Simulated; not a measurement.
## Electronic structure of CH5F2NSi in real space

The calculation's input:

```
crystal:
  periodic: [false, false, false]
  atoms:
    - {symbol: Si, position_ang: [-0.532369, -0.146288, -1.604485]}
    - {symbol: F, position_ang: [0.272992, -1.358612, -2.283578]}
    - {symbol: F, position_ang: [-1.765165, -0.868526, -0.865447]}
    - {symbol: H, position_ang: [-0.277770, 1.323235, -0.963860]}
    - {symbol: N, position_ang: [0.398715, 0.407710, -0.127263]}
    - {symbol: C, position_ang: [0.186032, 0.063216, 1.275390]}
    - {symbol: H, position_ang: [1.356320, 0.676515, -0.335974]}
    - {symbol: H, position_ang: [-0.873252, -0.144244, 1.426559]}
    - {symbol: H, position_ang: [0.747556, -0.834795, 1.547951]}
    - {symbol: H, position_ang: [0.486942, 0.881788, 1.931007]}
basis:
  gaussian: {orbitals: def2-TZVPP}
hamiltonian: {xc: pbe0, dispersion: d4}
output: {orbitals: {seedname: orbitals}}
```

Run with:

```sh
dft run in.yaml --threads 4 --pin off --events-out ev --progress --plain --max-ram 9574MiB
```

A transition-state structure; geometry: PBE0-D4/def2-TZVP.

Theory: RKS PBE0-D4/def2-TZVPP.

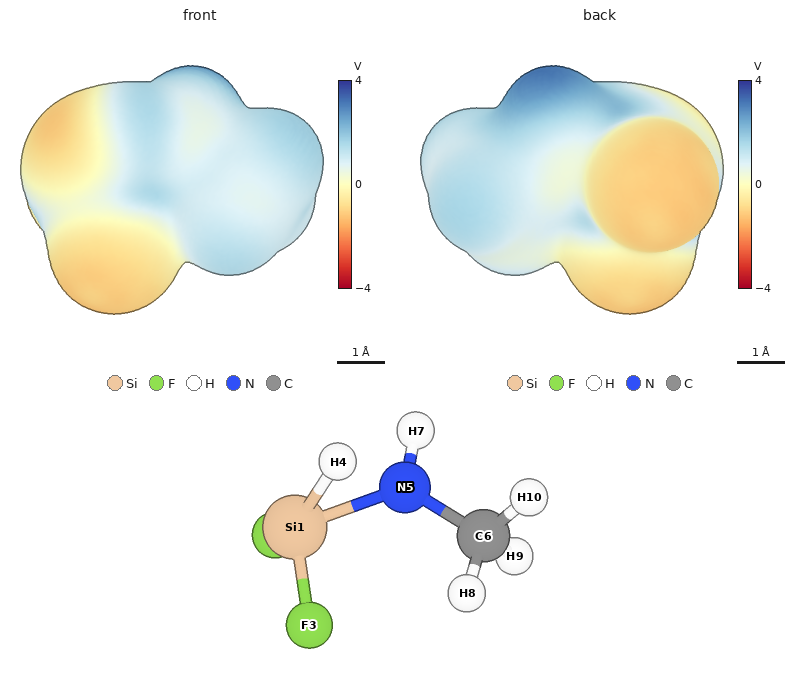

Figure 1. The molecular electrostatic potential painted on the density surface at 0.004 e/bohr³, seen from the front and from behind; the colour scale runs from red (negative) to blue (positive). The bare structure is drawn below in the same view.

**Describe the electrostatic potential map.**

The most negative region (about −1.2 V) lies over F2 and F3, the most positive (about +3.1 V) over H7.

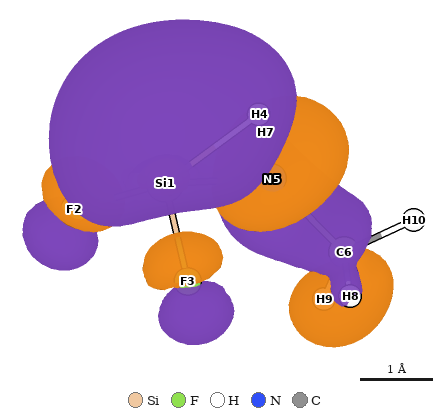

Figure 2. The HOMO at ±0.08 Å⁻³ᐟ² (orange and purple are the two phases), seen at a tilt.

**Describe this orbital and give its energy.**

By Hirshfeld shares it lies mainly on Si1 (about 50 %), N5 (about 20 %) and H4 (about 10 %). Its energy is −6.22 eV.

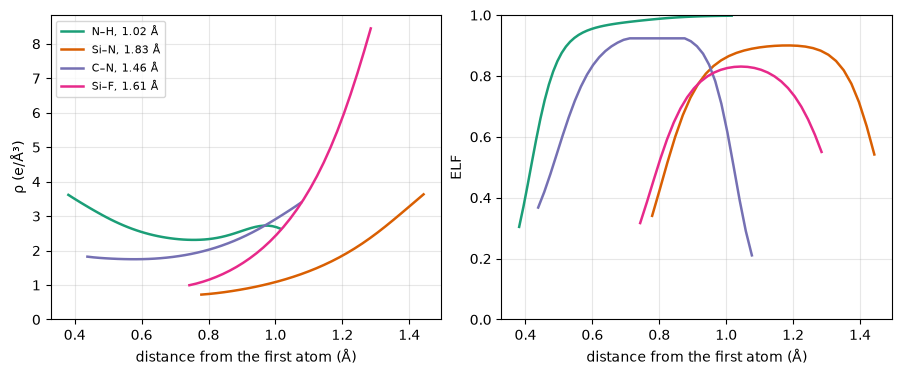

Figure 3. Electron density and electron localisation function along straight lines between neighbouring atoms. The curves leave out the atomic cores.

**What can be read from the curves?**

N–H (1.02 Å): ρ at the midpoint is about 2.9 e/Å³; the ELF climbs to about 1 towards the hydrogen, as it does in any bond to H: a covalent bond by its length.
Si–N (1.83 Å): the density is about 0.9 e/Å³ at the midpoint; the ELF peaks at about 0.90 between the atoms; a shared but strongly polarised pair.
C–N (1.46 Å): ρ is about 1.9 e/Å³ halfway; the ELF peaks at about 0.90 between the atoms (localised, covalent bonding).
Si–F (1.61 Å): the density is about 1.2 e/Å³ at the midpoint; the ELF peaks at about 0.85 in the valence shell of F, 0.6 Å from its nucleus, and is about 0.55 at the midpoint.

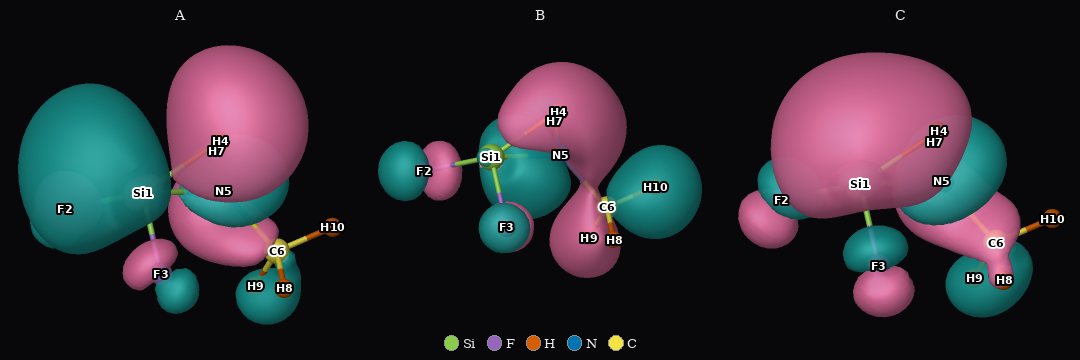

Figure 4. Three frontier orbitals at ±0.08 Å⁻³ᐟ² (teal and pink are the two phases), in no order.

**Order the three orbitals by energy and name them.**

B is the HOMO−1 (−9.27 eV). By Hirshfeld shares it lies mainly on N5 (about 45 %), C6 (about 15 %), Si1 (about 10 %), H4 (about 10 %) and H10 (about 10 %). C is the HOMO (−6.22 eV). It lies mainly on Si1 (about 50 %), N5 (about 20 %) and H4 (about 10 %). A is the LUMO (−0.76 eV). By Hirshfeld shares it lies mainly on Si1 (about 45 %), H4 (about 25 %) and N5 (about 15 %).

**What is the HOMO–LUMO gap?**

5.46 eV between the orbital energies.

Time and hardware: the PBE0-D4/def2-TZVPP run behind this (10 atoms in its input) needed 5.5 s of wall time on 4 threads of Intel Xeon at 2.5 GHz. The host was shared with other jobs. The program was a development build.
